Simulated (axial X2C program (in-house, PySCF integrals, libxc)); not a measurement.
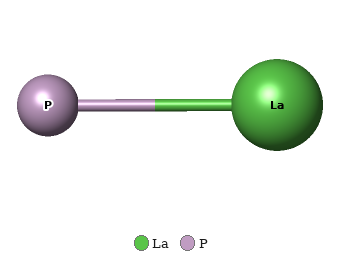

Fig. 1: The molecule at the reference distance of 2.456 Å.

# Run report: LaP⁺, relativistic diatomic calculation

System: LaP⁺.
Method: EOM-EA-CCSD, two-component X2C with atomic mean-field Coulomb and Gaunt terms, La dyall-cv3z, P dyall-av3z (cores contracted) (axial X2C program (in-house, PySCF integrals, libxc)).

**Input**
```
{"zs": [57, 15], "q": 1, "bas": ["dyall-cv3z", "dyall-av3z"], "r0": 2.41, "eom": "ea", "thr": -2.0, "nmax": 92, "grid": [1, 0.96, 1.045, 0.92, 1.09, 1.15]}
```

The line is the task of a batch: nuclear charges, charge, bases, a first guess of the distance and further settings. This report covers the levels named above. The log is that of the reference distance.

The run was one of a batch that the task file lists, launched with:
```bash
python <driver script> task.json out
```

**The program's output**
```
two-component X2C + atomic mean field  HF
basis functions 215  fitting functions 1060  grid points 5083
iter        total energy     max residual
   1      -8817.651671125     8.21e+00
   2      -8819.879932718     7.99e+00
   3      -8821.687662908     7.79e+00
   4      -8823.107046693     7.33e+00
   5      -8825.786971400     3.37e+00
   6      -8826.627971821     9.86e-01
   7      -8826.722653621     2.80e-01
   8      -8826.773133594     4.22e-02
   9      -8826.794202393     9.58e-02
  10      -8826.801235532     4.12e-02
  11      -8826.803310811     1.63e-02
  12      -8826.803784687     1.46e-02
  13      -8826.803912802     6.24e-03
  14      -8826.803946078     3.36e-03
  15      -8826.803957783     2.41e-03
  16      -8826.803962694     7.49e-04
  17      -8826.803964700     4.57e-04
  18      -8826.803965684     7.22e-04
  19      -8826.803966429     6.65e-04
  20      -8826.803967099     4.38e-04
  21      -8826.803967700     3.52e-04
  22      -8826.803968263     3.57e-04
  23      -8826.803968720     3.58e-04
  24      -8826.803968988     3.38e-04
  25      -8826.803969089     8.57e-05
  26      -8826.803969117     4.30e-05
  27      -8826.803969125     4.09e-05
  28      -8826.803969128     1.47e-05
  29      -8826.803969128     7.94e-06
  30      -8826.803969128     3.12e-06
  31      -8826.803969128     1.81e-06
converged
one-electron -12373.71011524  Coulomb 3593.25945355  exact exchange -224.93946649  xc functional 0.00000000  nuclear repulsion 184.23589679  atomic mean-field constant -5.64973774
correlated 14  virtual 314  natural virtual 92  E(MP2) -0.333118869  MP2 remainder -0.050209693
iter   CCSD correlation   residual
   1     -0.304846320   1.69e-01
   2     -0.315406513   9.62e-02
   3     -0.320966746   6.54e-02
   4     -0.322157981   4.03e-02
   5     -0.322969700   2.22e-02
   6     -0.323165044   1.33e-02
   7     -0.323224114   1.09e-02
   8     -0.323302170   1.04e-02
   9     -0.323305656   1.02e-02
  10     -0.323316348   9.89e-03
  11     -0.323244548   9.40e-03
  12     -0.322941743   8.85e-03
  13     -0.323002842   8.63e-03
  14     -0.319830719   7.30e-03
  15     -0.319902343   3.01e-02
  16     -0.319023353   3.00e-02
  17     -0.320821408   3.54e-02
  18     -0.321572010   2.21e-02
  19     -0.321032237   2.12e-02
  20     -0.318924990   1.70e-02
  21     -0.318723740   2.60e-02
  22     -0.317878260   2.63e-02
  23     -0.320268860   3.34e-02
  24     -0.320253416   1.33e-02
  25     -0.320171264   1.39e-02
  26     -0.320103384   1.38e-02
  27     -0.321285778   1.29e-02
  28     -0.318378397   1.02e-02
  29     -0.321111949   1.87e-02
  30     -0.321034643   1.85e-02
  31     -0.318433793   1.56e-02
  32     -0.320784703   2.31e-02
  33     -0.316259593   3.10e-02
  34     -0.320063136   9.33e-02
  35     -0.320936855   4.62e-02
  36     -0.320970394   3.33e-02
  37     -0.321490679   3.29e-02
  38     -0.317708882   2.57e-02
  39     -0.319661406   1.78e-02
  40     -0.322907152   5.16e-02
  41     -0.320755385   1.34e-02
  42     -0.321027085   3.35e-02
  43     -0.318048948   1.44e-02
  44     -0.319231495   2.72e-02
  45     -0.309669296   2.15e-02
  46     -0.323005456   1.62e-01
  47     -0.323010138   5.75e-03
  48     -0.321561401   5.57e-03
  49     -0.321634043   3.36e-03
  50     -0.321318263   3.30e-03
  51     -0.320710788   5.52e-03
  52     -0.321693240   8.78e-03
  53     -0.320029454   7.22e-03
  54     -0.320619330   2.09e-02
  55     -0.320856992   2.12e-02
  56     -0.317232736   2.97e-02
  57     -0.311034502   3.52e-02
  58     -0.314907983   1.50e-01
  59     -0.320519183   1.05e-01
  60     -0.319881214   3.45e-02
  61     -0.319914889   4.42e-02
  62     -0.318998361   4.68e-02
  63     -0.317300113   5.96e-02
  64     -0.324202243   7.91e-02
  65     -0.323713151   1.40e-02
  66     -0.321456804   1.20e-02
  67     -0.321478751   1.61e-02
  68     -0.322108168   1.65e-02
  69     -0.323528556   8.04e-03
  70     -0.315029096   1.05e-02
(T) None  T1 0.2870  D1 0.7547  max T2 0.349
```

**What the run reported**

```tsv
quantity	value
outcome	not converged in a step after the SCF shown
hardware	1 thread of AMD EPYC (Zen 5), 16 GiB of memory available, shared host
wall time	15 s
peak memory	0.98 GiB
```

**What went wrong**

The SCF whose log is shown converged, but the driver noted: CCSD of the reference did not converge. The run therefore gave no full result. Limits: CCSD of the reference did not converge.
